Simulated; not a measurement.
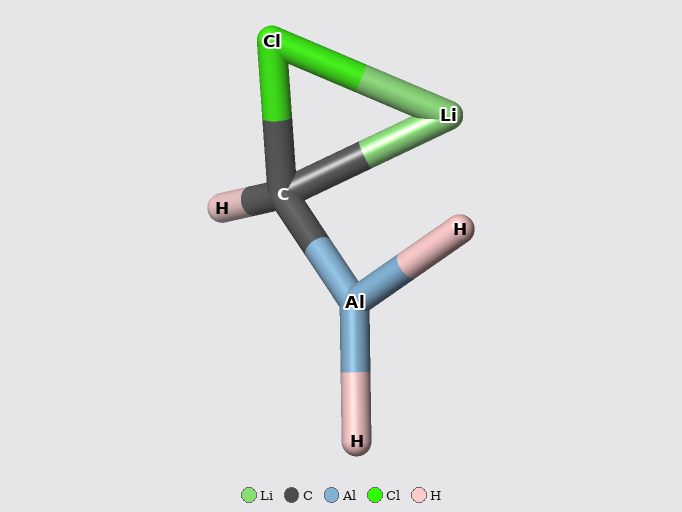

Computed geometry: PBE0-D4/def2-TZVP optimisation. No frequency run is at hand to confirm it as a minimum. Level of theory: RKS PBE0-D4/def2-TZVPP.

What is the HOMO energy (Kohn–Sham orbital)?

−5.35 eV.

Give the HOMO–LUMO gap at this level.

4.27 eV.

Give the dispersion correction at this level.

−12.0 kJ/mol.

The PBE0-D4/def2-TZVPP run behind this (7 atoms in its input) took 2.4 s of wall time on 2 threads of Arm Neoverse V2. The host was shared, and the program was a development build.
